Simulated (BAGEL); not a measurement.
# C2H4F2O (SMILES FCOCF) at HF/STO-3G (density fitting with qzvpp-jkfit)

What is the energy change on altering one bond length of C2H4F2O at HF/STO-3G (density fitting with qzvpp-jkfit)? 

Program for the calculation: BAGEL 1.2.2.

3 further runs of the same task are left out: 3 that didn't finish.

### 1 The molecule

C2H4F2O has 9 atoms, charge 0, and is taken as a singlet. SMILES: `FCOCF`. The coordinates come from a PBE0-D4/def2-TZVP relaxation. This is one conformer, not always the lowest.

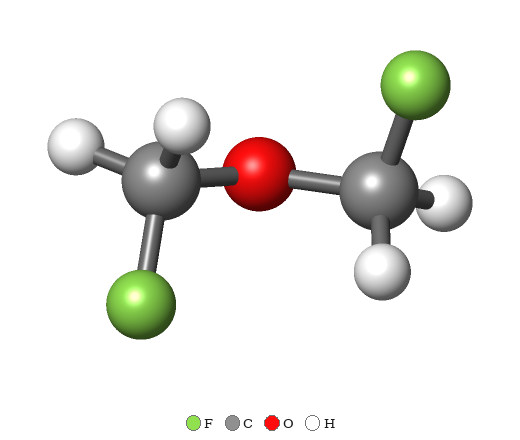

Viewed from a chosen angle; fluorine green, carbon grey, oxygen red, hydrogen white.

### 2 A single-point energy at HF/STO-3G (density fitting with qzvpp-jkfit)

Input file input.json:

```json
{ "bagel": [

{
  "title": "molecule",
  "basis": "sto-3g",
  "df_basis": "qzvpp-jkfit",
  "angstrom": true,
  "geometry": [
    { "atom": "F", "xyz": [   -1.734200,    0.805200,   -0.245200 ] },
    { "atom": "C", "xyz": [   -0.460700,    0.758500,   -0.762300 ] },
    { "atom": "O", "xyz": [    0.071100,   -0.508000,   -0.618700 ] },
    { "atom": "C", "xyz": [    0.447400,   -0.834700,    0.669300 ] },
    { "atom": "F", "xyz": [    1.603900,   -0.174500,    1.013000 ] },
    { "atom": "H", "xyz": [    0.132500,    1.512200,   -0.235900 ] },
    { "atom": "H", "xyz": [   -0.517700,    0.959900,   -1.832000 ] },
    { "atom": "H", "xyz": [   -0.316800,   -0.555400,    1.400900 ] },
    { "atom": "H", "xyz": [    0.648400,   -1.905900,    0.679800 ] }
  ]
},
{
  "title": "hf"
},
{
  "title": "print",
  "file": "orbitals.molden",
  "orbitals": true
}

]}
```

The run is started by

```console
$ BAGEL_NUM_THREADS=1 BAGEL input.json > input.out
```

What it wrote:

```text
* using 1 threads per process

  ===============================================================
  ===============================================================

  *** Geometry ***

  { "atom" : "F", "xyz" : [     -3.277163,      1.521607,     -0.463361 ] },
  { "atom" : "C", "xyz" : [     -0.870597,      1.433357,     -1.440538 ] },
  { "atom" : "O", "xyz" : [      0.134360,     -0.959981,     -1.169174 ] },
  { "atom" : "C", "xyz" : [      0.845463,     -1.577354,      1.264794 ] },
  { "atom" : "F", "xyz" : [      3.030932,     -0.329757,      1.914293 ] },
  { "atom" : "H", "xyz" : [      0.250389,      2.857644,     -0.445786 ] },
  { "atom" : "H", "xyz" : [     -0.978311,      1.813948,     -3.461978 ] },
  { "atom" : "H", "xyz" : [     -0.598665,     -1.049554,      2.647317 ] },
  { "atom" : "H", "xyz" : [      1.225298,     -3.601629,      1.284636 ] },

  Number of auxiliary basis functions:      453

  Since a DF basis is specified, we compute 2- and 3-index integrals:
    o Being stored without compression. Storage requirement is 0.003 GB

  Number of basis functions:       29
  Number of electrons      :       42

    * METHOD: MOLECULE                             0.15

  *** RHF ***

  === Nuclear Repulsion ===
   193.1082387979

      * DIIS with orbital gradients will be used.

  === RHF iteration (sto-3g) ===
      0       -346.87435396          0.02510489           0.02
      1       -347.03171859          0.00601514           0.02
      2       -347.04098440          0.00132816           0.02
      3       -347.04190766          0.00017135           0.02
      4       -347.04192155          0.00004118           0.02
      5       -347.04192235          0.00000533           0.02
      6       -347.04192237          0.00000145           0.02
      7       -347.04192237          0.00000044           0.02
      8       -347.04192237          0.00000008           0.02
      9       -347.04192237          0.00000002           0.02
     10       -347.04192237          0.00000001           0.02
    * SCF iteration converged.

    * Permanent dipole moment:
           (    0.013613,    -0.082190,    -0.099998) a.u.

    * METHOD: HF                                   0.25

    * METHOD: PRINT                                0.00

  ===============================================================
```

Wall time 0.52 s (1 thread of Arm Neoverse V1, shared host).

### 3 The distorted shape, same level

Input file hf.json:

```json
{ "bagel": [

{
  "title": "molecule",
  "basis": "sto-3g",
  "df_basis": "qzvpp-jkfit",
  "angstrom": "true",
  "geometry": [
    { "atom": "F", "xyz": [      -1.717099,       0.744777,       0.075728 ] },
    { "atom": "C", "xyz": [      -0.443599,       0.698077,      -0.441372 ] },
    { "atom": "O", "xyz": [       0.088201,      -0.568423,      -0.297772 ] },
    { "atom": "C", "xyz": [       0.464501,      -0.895123,       0.990228 ] },
    { "atom": "F", "xyz": [       1.621001,      -0.234923,       1.333928 ] },
    { "atom": "H", "xyz": [       0.149601,       1.451777,       0.085028 ] },
    { "atom": "H", "xyz": [      -0.517700,       0.959900,      -1.832000 ] },
    { "atom": "H", "xyz": [      -0.299699,      -0.615823,       1.721828 ] },
    { "atom": "H", "xyz": [       0.665501,      -1.966323,       1.000728 ] }
  ]
},

{
  "title": "hf"
},

{
  "title": "print",
  "file": "orbitals.molden",
  "orbitals": "true"
}

]}
```

The run is started by

```console
$ BAGEL_NUM_THREADS=1 BAGEL hf.json > hf.out
```

What it wrote:

```text
* using 1 threads per process

  ===============================================================
  ===============================================================

  *** Geometry ***

  { "atom" : "F", "xyz" : [     -3.244847,      1.407425,      0.143105 ] },
  { "atom" : "C", "xyz" : [     -0.838281,      1.319174,     -0.834072 ] },
  { "atom" : "O", "xyz" : [      0.166676,     -1.074164,     -0.562708 ] },
  { "atom" : "C", "xyz" : [      0.877780,     -1.691537,      1.871260 ] },
  { "atom" : "F", "xyz" : [      3.063248,     -0.443940,      2.520759 ] },
  { "atom" : "H", "xyz" : [      0.282705,      2.743461,      0.160680 ] },
  { "atom" : "H", "xyz" : [     -0.978311,      1.813948,     -3.461978 ] },
  { "atom" : "H", "xyz" : [     -0.566349,     -1.163737,      3.253783 ] },
  { "atom" : "H", "xyz" : [      1.257615,     -3.715812,      1.891102 ] },

  Number of auxiliary basis functions:      453

  Since a DF basis is specified, we compute 2- and 3-index integrals:
    o Being stored without compression. Storage requirement is 0.003 GB

  Number of basis functions:       29
  Number of electrons      :       42

    * METHOD: MOLECULE                             0.15

  *** RHF ***

  === Nuclear Repulsion ===
   191.6948330999

      * DIIS with orbital gradients will be used.

  === RHF iteration (sto-3g) ===
      0       -346.81507520          0.02607609           0.02
      1       -346.97861294          0.00700823           0.02
      2       -346.99027925          0.00142210           0.02
      3       -346.99131692          0.00021780           0.02
      4       -346.99133831          0.00005481           0.02
      5       -346.99133974          0.00000721           0.02
      6       -346.99133976          0.00000173           0.02
      7       -346.99133976          0.00000052           0.02
      8       -346.99133976          0.00000012           0.02
      9       -346.99133976          0.00000004           0.02
     10       -346.99133976          0.00000001           0.02
    * SCF iteration converged.

    * Permanent dipole moment:
           (    0.016426,    -0.063620,    -0.144691) a.u.

    * METHOD: HF                                   0.26

    * METHOD: PRINT                                0.00

  ===============================================================
```

Run time: 0.54 s. Hardware: 1 thread of Arm Neoverse V1, shared host.

### 4 Results

At HF/STO-3G (density fitting with qzvpp-jkfit):

| quantity | value |
| --- | --- |
| first shape: total energy | -347.04192 Eh |
| first shape: dipole moment | 0.33 D |
| first shape: HOMO energy | -10.30 eV |
| first shape: LUMO energy | 15.07 eV |
| first shape: HOMO–LUMO gap | 25.37 eV |
| distorted shape: total energy | -346.99134 Eh |
| distorted shape: dipole moment | 0.40 D |
| distorted shape: HOMO energy | -10.20 eV |
| distorted shape: LUMO energy | 11.09 eV |
| distorted shape: HOMO–LUMO gap | 21.29 eV |
| energy change with the C2–H7 bond stretched from 1.090 to 1.417 Å | 1.376 eV |

What this shows: With the C2–H7 bond stretched from 1.090 to 1.417 Å the energy rises by 1.38 eV (32 kcal/mol). The first shape isn't relaxed at this level, so the change isn't measured from a minimum. The minimal basis adds a large error of its own.
